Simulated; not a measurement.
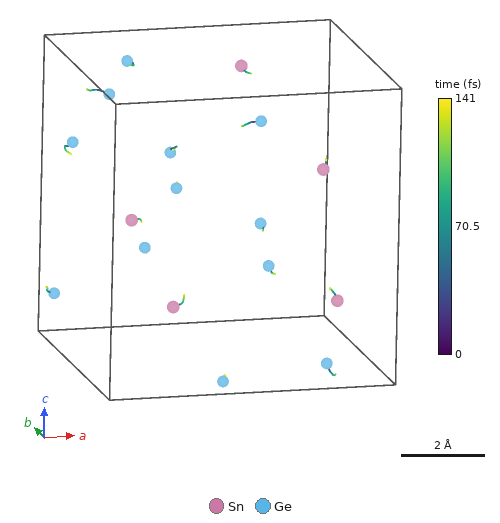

First-principles dynamics of an amorphous cell of composition Sn$_{5}$Ge$_{12}$ (17 atoms in the cell), 141 fs long. It starts from the last geometry of an earlier run, with fresh velocities. Lines trace each atom's path, coloured by time; spheres stand at the starting positions. Seen slightly off an axis in the simulation cell.

The calculation used an electronic-structure code, DFT PBE, scalar-relativistic, plane waves, PAW. Settings: plane-wave cutoff 420 eV; k-point mesh 1 × 1 × 1; Fermi-Dirac smearing 0.05 eV; volume 0.96 times that of the reference cell; set temperature 300 K; time step 3 fs.

> What do the traces tell about the motion?

In the second half of the run the atoms are, in the root-mean-square, this far from where they began (common drift taken out): Ge 0.32 Å, Sn 0.31 Å. The run lasts only 141 fs, too short to tell vibration from diffusion. Over the second half the temperature averages 511 K (spread ±63 K). That is above the set 300 K, because the structure releases potential energy faster than the thermostat removes it. The potential energy still changes at the end, so equilibrium isn't shown. The potential energy in the second half lies on average 74.5 meV per atom below the first frame. The mean pressure there is 1.1 GPa.

Limits of the set-up: the periodic images lie only 7.1 Å apart, so the values are limited by the cell's size.

The run took 2 min on 2 threads of Arm Neoverse V2 (shared host), peak memory 0.63 GiB.
